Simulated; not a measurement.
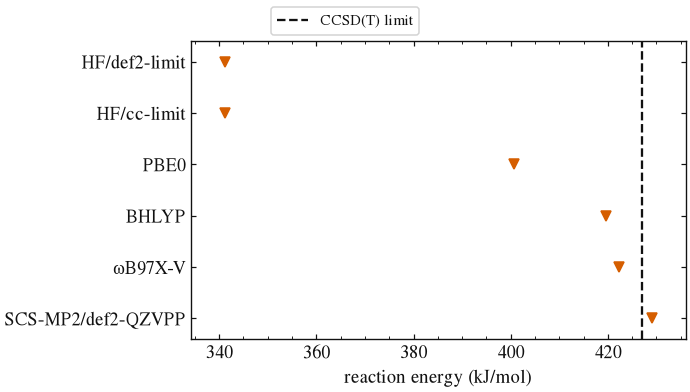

Electronic reaction energy of SiH₂F₂ (F[SiH2]F) → H ([H]) [doublet] + SiHF₂ (F[SiH]F) [doublet] (SMILES in brackets) at several levels (functionals in def2-TZVPP unless a basis is named), isolated molecules at PBE0-D4 triple-zeta geometries, minima by their frequencies, no zero-point or thermal terms. The line is frozen-core CCSD(T) at the basis limit (scheme: direct). No dispersion term is added to PBE0 and BHLYP. The distance of SCS-MP2/def2-QZVPP to the limit includes basis error. The limit lies 4.6 kJ/mol from CCSD(T)/def2-TZVPP, so the line itself is uncertain by a part of that.

Q: What range do the values span, the line included?

A: From 341.2 kJ/mol (HF/def2-limit) to 429.0 kJ/mol (SCS-MP2/def2-QZVPP).

Q: What do zero-point energy and temperature add?

A: Zero-point change −25.8 kJ/mol; at 298.15 K and 1 bar the CCSD(T) limit plus thermal terms gives an enthalpy of reaction of 407.2 and a free energy of 370.1 kJ/mol (harmonic PBE0-D4 modes, ideal gas).
